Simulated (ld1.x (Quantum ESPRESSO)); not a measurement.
**B: pseudopotential generation**

- system: boron (B, Z = 5), core [He], reference valence 2s2 2p1, valence charge 3.
- method: PAW potential, PBEsol, scalar-relativistic, made with ld1.x (Quantum ESPRESSO) 7.5

Results in brief:

- outcome: generated, with a ghost state
- cutoffs needed: 30 Ry and 35 Ry (the cutoffs, on a coarse ladder, from which the occupation-weighted sum of valence levels, in a spherical-Bessel basis at the reference potential, stays within 10 and 1 mRy of its value at 400 Ry); ghost states and empty shells don't enter this sum
- ghost test: ghost state below the valence levels: s at -40.4 eV (spherical-Bessel basis up to 400 Ry, 20 bohr box)
- largest excitation error: -17 meV (all-electron minus pseudo) for 2s1 2p0, out of 7 test configurations
- lowest eigenvalue of the overlap operator S in a Bessel basis (separate test): 0.62 (s channel)
- range over which the phases arctan(r u′/u) at the test radius agree within 0.05 rad (a looser test near the poles than one of phase shifts): p: up to about 2.8 Ry; d: over the whole range computed; s: not judged, the stored energies step over a narrow level
- hardware: 1 CPU thread, shared host
- wall time: 1.1 s

Notes:

The potential has a bound ghost state, so it can't be used as it stands.

The input:
```
 &input
   title='B', zed=5., rel=1, dft='PBESOL', iswitch=3,
   config='[He] 2s2 2p1 3d-2',
   nld=3, rlderiv=2.25, eminld=-3.0, emaxld=5.0, deld=0.02
 /
 &inputp
   pseudotype=3, lpaw=.true., tm=.true., lloc=2,
   nlcc=.false.,
   which_augfun='BESSEL', rmatch_augfun=0.95,
   file_pseudopw='B.UPF', file_wfcaegen='ae.wfc', file_wfcncgen='nc.wfc', file_beta='beta', file_chi='chi', file_wfcusgen='us.wfc'
 /
5
2S  1  0   2.00   0.00  0.85  1.10  0.0
2S  1  0   0.00   0.40  0.85  1.10  0.0
2P  2  1   1.00   0.00  1.50  2.05  0.0
2P  2  1   0.00   0.15  1.50  2.05  0.0
3D  3  2  -2.00   0.25  1.95  1.95  0.0
 &test
   configts(1)='2s2 2p1'
 /
```

Input of the test run:
```
 &input
   title='B', zed=5., rel=1, dft='PBESOL', iswitch=2,
   config='[He] 2s2 2p1 3d-2'
 /
 &test
   file_pseudo='B.UPF', nconf=8,
   configts(1)='2s2 2p1',
   configts(2)='2s2 2p0',
   configts(3)='2s1 2p0',
   configts(4)='2s2 2p0.5',
   configts(5)='2s1 2p2',
   configts(6)='2s1 2p1',
   configts(7)='2s0 2p3',
   configts(8)='2s2 2p1.3'
 /
```

Command:
```bash
ld1.x < B.in > B.out
```

Log:
```
     Program LD1 v.7.5
     --------------------------- All-electron run ----------------------------

     B
     scalar relativistic calculation

     atomic number is  5.00
     dft =PBESOL   lsd =0 sic =0 latt =0  beta=0.20 tr2=1.0E-14
     Exchange-correlation= PBESOL
                           (   1   4  10   8   0   0   0)
     mesh =1059 r(mesh) = 101.04461 a.u. xmin = -7.00 dx = 0.01250
     1 Ry =  13.60569312 eV, c = 137.03599908

     n l     nl                  e(Ry)          e(Ha)          e(eV)
     1 0     1S 1( 2.00)       -13.1966        -6.5983      -179.5488
     2 0     2S 1( 2.00)        -0.6880        -0.3440        -9.3611
     2 1     2P 1( 1.00)        -0.2613        -0.1307        -3.5553

     final scf error:  5.9E-15 reached in  38 iterations

     Etot =     -48.939619 Ry,     -24.469810 Ha,    -665.857443 eV

     Ekin =      48.734958 Ry,      24.367479 Ha,     663.072881 eV
     Encl =    -113.420501 Ry,     -56.710251 Ha,   -1543.164533 eV
     Eh   =      23.055873 Ry,      11.527936 Ha,     313.691127 eV
     Exc  =      -7.309949 Ry,      -3.654974 Ha,     -99.456918 eV

     normalization and overlap integrals

     s(1S/1S) =  1.000000  <r> =   0.3303  <r2> =    0.1482  r(max) =   0.2103
     s(2S/2S) =  1.000000  <r> =   1.9587  <r2> =    4.6280  r(max) =   1.5152
     s(2P/2P) =  1.000000  <r> =   2.3021  <r2> =    6.8779  r(max) =   1.5929

     ------------------------ End of All-electron run ------------------------

     --------------------- Generating PAW atomic setup --------------------

      Generating local pot.: lloc=2, matching radius rcloc =   1.9500

      Computing core charge for PAW:

       r > 0.69 : true rho core
       r < 0.69 : rho core = a sin(br)/r    a=   2.09  b=   3.83

      Integrated core pseudo-charge :   0.51
      Wfc-us  2S rcutus= 1.095  Estimated cut-off energy=    34.25 Ry
      Wfc-us  2S rcutus= 1.095  Estimated cut-off energy=    35.63 Ry
      Wfc-us  2P rcutus= 2.045  Estimated cut-off energy=    18.28 Ry
      Wfc-us  2P rcutus= 2.045  Estimated cut-off energy=    19.77 Ry

     Required augmentation: BESSEL   radius:    0.950000
     Suggested rho cutoff for augmentation:  59.85 Ry

     Estimated PAW energy =  -10.686100 Ryd

     The PAW screened D coefficients
     0.35533     0.50964     0.00000     0.00000
     0.50964     0.72814     0.00000     0.00000
     0.00000     0.00000    -0.12047    -0.08782
     0.00000     0.00000    -0.08782    -0.06148

     The PAW descreened D coefficients (US)
     0.46975     0.65463     0.00000     0.00000
     0.65463     0.91046     0.00000     0.00000
     0.00000     0.00000     0.24762     0.22048
     0.00000     0.00000     0.22048     0.19527

     ------------------- End of pseudopotential generation -------------------

     --------------------------- All-electron run ----------------------------

     B
     scalar relativistic calculation

     atomic number is  5.00
     dft = SLA  PW   PSX  PSC   lsd =0 sic =0 latt =0  beta=0.20 tr2=1.0E-14
     Exchange-correlation=  SLA  PW   PSX  PSC
                           (   1   4  10   8   0   0   0)
     mesh =1059 r(mesh) = 101.04461 a.u. xmin = -7.00 dx = 0.01250
     1 Ry =  13.60569312 eV, c = 137.03599908

     n l     nl                  e(Ry)          e(Ha)          e(eV)
     1 0     1S 1( 2.00)       -13.1966        -6.5983      -179.5488
     2 0     2S 1( 2.00)        -0.6880        -0.3440        -9.3611
     2 1     2P 1( 1.00)        -0.2613        -0.1307        -3.5553

     final scf error:  5.9E-15 reached in  38 iterations

     Etot =     -48.939619 Ry,     -24.469810 Ha,    -665.857443 eV

     Ekin =      48.734958 Ry,      24.367479 Ha,     663.072881 eV
     Encl =    -113.420501 Ry,     -56.710251 Ha,   -1543.164533 eV
     Eh   =      23.055873 Ry,      11.527936 Ha,     313.691127 eV
     Exc  =      -7.309949 Ry,      -3.654974 Ha,     -99.456918 eV

     normalization and overlap integrals

     s(1S/1S) =  1.000000  <r> =   0.3303  <r2> =    0.1482  r(max) =   0.2103
     s(2S/2S) =  1.000000  <r> =   1.9587  <r2> =    4.6280  r(max) =   1.5152
     s(2P/2P) =  1.000000  <r> =   2.3021  <r2> =    6.8779  r(max) =   1.5929

     ------------------------ End of All-electron run ------------------------

     Computing logarithmic derivative in   2.24641
     Computing logarithmic derivative in   2.24641
     Computing the partial wave expansion
     R is outside the sphere for l=    0 j= 0.00
     R is outside the sphere for l=    0 j= 0.00
     R is outside the sphere for l=    1 j= 0.00
     R is outside the sphere for l=    1 j= 0.00
       no projector for channel:   2

     ---------------------- Testing the pseudopotential ----------------------

     B
     scalar relativistic calculation

     atomic number is  5.00   valence charge is  3.00
     dft = SLA  PW   PSX  PSC   lsd =0 sic =0 latt =0  beta=0.20 tr2=1.0E-14
     mesh =1059 r(mesh) = 101.04461 xmin = -7.00 dx = 0.01250

     n l     nl             e AE (Ry)        e PS (Ry)    De AE-PS (Ry)
     1 0     2S   1( 2.00)       -0.68803       -0.68803        0.00000
     2 1     2P   1( 1.00)       -0.26131       -0.26131        0.00000

     eps = 1.2E-15  iter =  4

     Etot =     -48.939619 Ry,     -24.469810 Ha,    -665.857443 eV
     Etotps =   -10.686104 Ry,      -5.343052 Ha,    -145.391856 eV

     Ekin =       5.604916 Ry,       2.802458 Ha,      76.258768 eV
     Encl =     -12.968049 Ry,      -6.484024 Ha,    -176.439294 eV
     Ehrt =       3.986978 Ry,       1.993489 Ha,      54.245596 eV
     Ecxc =      -7.309949 Ry,      -3.654975 Ha,     -99.456925 eV

     ---------------------- End of pseudopotential test ----------------------
```

Output of the test run (extracts):
```
     ---------------------- Testing the pseudopotential ----------------------

     B
     scalar relativistic calculation

     atomic number is  5.00   valence charge is  3.00
     dft =SLA  PW   PSX  PSC   lsd =0 sic =0 latt =0  beta=0.20 tr2=1.0E-14
     mesh =1059 r(mesh) = 101.04461 xmin = -7.00 dx = 0.01250

     n l     nl             e AE (Ry)        e PS (Ry)    De AE-PS (Ry)
     1 0     2S   1( 2.00)       -0.68803       -0.68803        0.00000
     2 1     2P   1( 1.00)       -0.26131       -0.26131        0.00000

     eps = 1.1E-15  iter =  4

     Etot =     -48.939619 Ry,     -24.469810 Ha,    -665.857443 eV
     Etotps =   -10.686104 Ry,      -5.343052 Ha,    -145.391856 eV

     Ekin =       5.604916 Ry,       2.802458 Ha,      76.258768 eV
     Encl =     -12.968049 Ry,      -6.484024 Ha,    -176.439294 eV
     Ehrt =       3.986978 Ry,       1.993489 Ha,      54.245596 eV
     Ecxc =      -7.309949 Ry,      -3.654975 Ha,     -99.456925 eV

     ---------------------- End of pseudopotential test ----------------------

     ---------------------- Testing the pseudopotential ----------------------

     B
     scalar relativistic calculation

     atomic number is  5.00   valence charge is  3.00
     dft =SLA  PW   PSX  PSC   lsd =0 sic =0 latt =0  beta=0.20 tr2=1.0E-14
     mesh =1059 r(mesh) = 101.04461 xmin = -7.00 dx = 0.01250

     n l     nl             e AE (Ry)        e PS (Ry)    De AE-PS (Ry)
     1 0     2S   1( 2.00)       -1.42426       -1.42453        0.00028
     2 1     2P   1( 0.00)       -0.97362       -0.97394        0.00032

     eps = 1.6E-15  iter = 17

     Etot =     -48.341382 Ry,     -24.170691 Ha,    -657.718009 eV
     Etotps =   -10.087747 Ry,      -5.043873 Ha,    -137.250785 eV
     dEtot_ae =       0.598237 Ry
     dEtot_ps =       0.598358 Ry,   Delta E=      -0.000120 Ry

     Ekin =       5.036046 Ry,       2.518023 Ha,      68.518892 eV
     Encl =     -10.348266 Ry,      -5.174133 Ha,    -140.795328 eV
     Ehrt =       2.030807 Ry,       1.015403 Ha,      27.630532 eV
     Ecxc =      -6.806333 Ry,      -3.403167 Ha,     -92.604882 eV

     ---------------------- End of pseudopotential test ----------------------

     ---------------------- Testing the pseudopotential ----------------------

     B
     scalar relativistic calculation

     atomic number is  5.00   valence charge is  3.00
     dft =SLA  PW   PSX  PSC   lsd =0 sic =0 latt =0  beta=0.20 tr2=1.0E-14
     mesh =1059 r(mesh) = 101.04461 xmin = -7.00 dx = 0.01250

     n l     nl             e AE (Ry)        e PS (Ry)    De AE-PS (Ry)
     1 0     2S   1( 1.00)       -2.29896       -2.30138        0.00242
     2 1     2P   1( 0.00)       -1.85728       -1.85917        0.00189

     eps = 7.9E-15  iter = 29

     Etot =     -46.484682 Ry,     -23.242341 Ha,    -632.456312 eV
     Etotps =    -8.229943 Ry,      -4.114971 Ha,    -111.974074 eV
     dEtot_ae =       2.454938 Ry
     dEtot_ps =       2.456162 Ry,   Delta E=      -0.001224 Ry

     Ekin =       3.041706 Ry,       1.520853 Ha,      41.384518 eV
     Encl =      -5.697113 Ry,      -2.848557 Ha,     -77.513172 eV
     Ehrt =       0.549207 Ry,       0.274603 Ha,       7.472340 eV
     Ecxc =      -6.123742 Ry,      -3.061871 Ha,     -83.317759 eV

     ---------------------- End of pseudopotential test ----------------------

     ---------------------- Testing the pseudopotential ----------------------

     B
     scalar relativistic calculation

     atomic number is  5.00   valence charge is  3.00
     dft =SLA  PW   PSX  PSC   lsd =0 sic =0 latt =0  beta=0.20 tr2=1.0E-14
     mesh =1059 r(mesh) = 101.04461 xmin = -7.00 dx = 0.01250

     n l     nl             e AE (Ry)        e PS (Ry)    De AE-PS (Ry)
     1 0     2S   1( 2.00)       -1.03096       -1.03103        0.00007
     2 1     2P   1( 0.50)       -0.58868       -0.58875        0.00007

     eps = 7.5E-15  iter = 16

     Etot =     -48.729751 Ry,     -24.364876 Ha,    -663.002041 eV
     Etotps =   -10.476220 Ry,      -5.238110 Ha,    -142.536229 eV
     dEtot_ae =       0.209868 Ry
     dEtot_ps =       0.209885 Ry,   Delta E=      -0.000017 Ry

     Ekin =       5.413389 Ry,       2.706695 Ha,      73.652913 eV
     Encl =     -11.799606 Ry,      -5.899803 Ha,    -160.541815 eV
     Ehrt =       2.989118 Ry,       1.494559 Ha,      40.669019 eV
     Ecxc =      -7.079121 Ry,      -3.539560 Ha,     -96.316346 eV

     ---------------------- End of pseudopotential test ----------------------

     ---------------------- Testing the pseudopotential ----------------------

     B
     scalar relativistic calculation

     atomic number is  5.00   valence charge is  3.00
     dft =SLA  PW   PSX  PSC   lsd =0 sic =0 latt =0  beta=0.20 tr2=1.0E-14
     mesh =1059 r(mesh) = 101.04461 xmin = -7.00 dx = 0.01250

     n l     nl             e AE (Ry)        e PS (Ry)    De AE-PS (Ry)
     1 0     2S   1( 1.00)       -0.72373       -0.72351       -0.00022
     2 1     2P   1( 2.00)       -0.29522       -0.29525        0.00004

     eps = 2.0E-15  iter = 18

     Etot =     -48.511915 Ry,     -24.255957 Ha,    -660.038223 eV
     Etotps =   -10.258464 Ry,      -5.129232 Ha,    -139.573508 eV
     dEtot_ae =       0.427705 Ry
     dEtot_ps =       0.427641 Ry,   Delta E=       0.000064 Ry

     Ekin =       5.122386 Ry,       2.561193 Ha,      69.693616 eV
     Encl =     -12.033103 Ry,      -6.016551 Ha,    -163.718707 eV
     Ehrt =       3.862828 Ry,       1.931414 Ha,      52.556455 eV
     Ecxc =      -7.210575 Ry,      -3.605288 Ha,     -98.104873 eV

     ---------------------- End of pseudopotential test ----------------------

     ---------------------- Testing the pseudopotential ----------------------

     B
     scalar relativistic calculation

     atomic number is  5.00   valence charge is  3.00
     dft =SLA  PW   PSX  PSC   lsd =0 sic =0 latt =0  beta=0.20 tr2=1.0E-14
     mesh =1059 r(mesh) = 101.04461 xmin = -7.00 dx = 0.01250

     n l     nl             e AE (Ry)        e PS (Ry)    De AE-PS (Ry)
     1 0     2S   1( 1.00)       -1.43189       -1.43222        0.00033
     2 1     2P   1( 1.00)       -0.98226       -0.98277        0.00052

     eps = 1.9E-15  iter = 21

     Etot =     -47.891210 Ry,     -23.945605 Ha,    -651.593113 eV
     Etotps =    -9.637561 Ry,      -4.818781 Ha,    -131.125699 eV
     dEtot_ae =       1.048409 Ry
     dEtot_ps =       1.048543 Ry,   Delta E=      -0.000134 Ry

     Ekin =       4.512743 Ry,       2.256371 Ha,      61.398990 eV
     Encl =      -9.422193 Ry,      -4.711096 Ha,    -128.195466 eV
     Ehrt =       1.999013 Ry,       0.999506 Ha,      27.197954 eV
     Ecxc =      -6.727123 Ry,      -3.363562 Ha,     -91.527177 eV

     ---------------------- End of pseudopotential test ----------------------

     ---------------------- Testing the pseudopotential ----------------------

     B
     scalar relativistic calculation

     atomic number is  5.00   valence charge is  3.00
     dft =SLA  PW   PSX  PSC   lsd =0 sic =0 latt =0  beta=0.20 tr2=1.0E-14
     mesh =1059 r(mesh) = 101.04461 xmin = -7.00 dx = 0.01250

     n l     nl             e AE (Ry)        e PS (Ry)    De AE-PS (Ry)
     1 0     2S   1( 0.00)       -0.75347       -0.75172       -0.00175
     2 1     2P   1( 3.00)       -0.32404       -0.32387       -0.00016

     eps = 2.3E-15  iter = 12

     Etot =     -48.082880 Ry,     -24.041440 Ha,    -654.200912 eV
     Etotps =    -9.830170 Ry,      -4.915085 Ha,    -133.746277 eV
     dEtot_ae =       0.856739 Ry
     dEtot_ps =       0.855934 Ry,   Delta E=       0.000805 Ry

     Ekin =       4.664202 Ry,       2.332101 Ha,      63.459708 eV
     Encl =     -11.128904 Ry,      -5.564452 Ha,    -151.416451 eV
     Ehrt =       3.760071 Ry,       1.880035 Ha,      51.158366 eV
     Ecxc =      -7.125539 Ry,      -3.562770 Ha,     -96.947899 eV

     ---------------------- End of pseudopotential test ----------------------

     ---------------------- Testing the pseudopotential ----------------------

     B
     scalar relativistic calculation

     atomic number is  5.00   valence charge is  3.00
     dft =SLA  PW   PSX  PSC   lsd =0 sic =0 latt =0  beta=0.20 tr2=1.0E-14
     mesh =1059 r(mesh) = 101.04461 xmin = -7.00 dx = 0.01250

     n l     nl             e AE (Ry)        e PS (Ry)    De AE-PS (Ry)
     1 0     2S   1( 2.00)       -0.51340       -0.51339       -0.00000
     2 1     2P   1( 1.30)       -0.09855       -0.09854       -0.00000

     eps = 7.6E-15  iter = 12

     Etot =     -48.992867 Ry,     -24.496434 Ha,    -666.581914 eV
     Etotps =   -10.739352 Ry,      -5.369676 Ha,    -146.116332 eV
     dEtot_ae =      -0.053248 Ry
     dEtot_ps =      -0.053248 Ry,   Delta E=       0.000000 Ry

     Ekin =       5.645054 Ry,       2.822527 Ha,      76.804871 eV
     Encl =     -13.520749 Ry,      -6.760375 Ha,    -183.959164 eV
     Ehrt =       4.556922 Ry,       2.278461 Ha,      62.000078 eV
     Ecxc =      -7.420579 Ry,      -3.710289 Ha,    -100.962117 eV

     ---------------------- End of pseudopotential test ----------------------
```

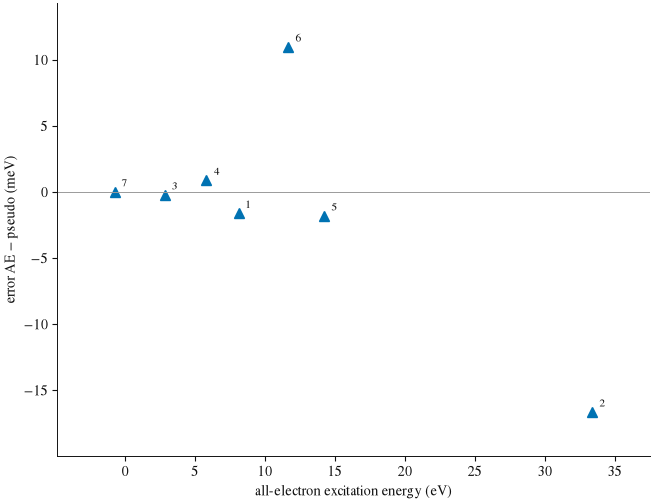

Figure 1. Errors, all-electron minus pseudo, of the energies of valence configurations relative to the unpolarised reference 2s2 2p1. Points: 1 = 2s2 2p0; 2 = 2s1 2p0; 3 = 2s2 2p0.5; 4 = 2s1 2p2; 5 = 2s1 2p1; 6 = 2s0 2p3; 7 = 2s2 2p1.3.

- Worst configuration: 2s1 2p0 (charge +2): the error is -17 meV on an all-electron energy of +33.40 eV relative to the reference, or 0.05 %.
- Configurations within 10 meV and within 50 meV: 5 and 7 of 7. The potential isn't sound: its ghost test gives ghost state below the valence levels: s at -40.4 eV.

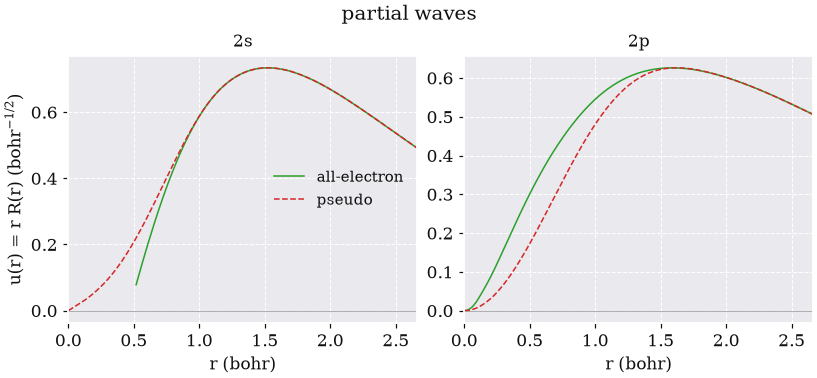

Figure 2. Pseudo-waves (dashed) against the all-electron radial functions (solid). The innermost oscillations of some all-electron curves aren't drawn. Reference configuration 2s2 2p1.

- Matching radii: 2s at 1.10 bohr; 2p at 2.05 bohr. The curves merge smoothly, so the plot gives these only roughly.
- Nodes of the pseudo-waves: 2s has no node; 2p has no node.

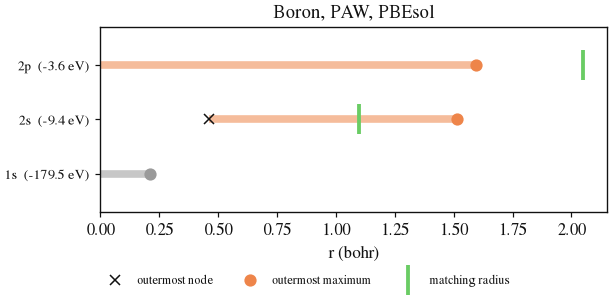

Figure 3. Outer shells of the all-electron reference atom: each bar runs from the outermost node (or the nucleus) to the outermost maximum of u(r); the tick is the radius chosen for the pseudo-wave. Shells without a tick have no pseudo-wave of their own. Levels, nodes and maxima are from ld1.x, scalar-relativistic.

- Radii against the shells: 2s: 1.10 bohr, between node and maximum; 2p: 2.05 bohr, outside the maximum.

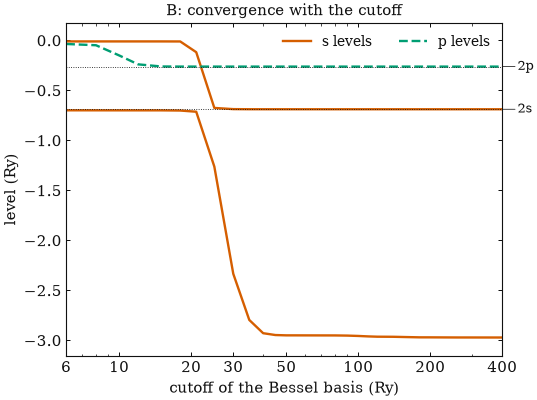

Figure 4. The pseudo-atom Hamiltonian at the reference potential is diagonalised in spherical Bessel functions (20 bohr box) up to the cutoff. Curves: the lowest levels of each channel that holds a bound state. Dotted lines: the all-electron valence levels.

- Ghost states: ghost state below the valence levels: s at -40.4 eV. A ghost is a state of the pseudo-atom that lies below a valence level of its channel, or is bound in a channel without one, and matches no all-electron valence level; bound levels above the valence ones can be real empty states. In Ry: s -2.97.
- Onset of the ghost: the lowest s curve lies clearly below the lowest valence level of its channel from about 25 Ry on and ends at -2.97 Ry.
- All-electron valence levels: 2s: -0.69 Ry; 2p: -0.26 Ry.
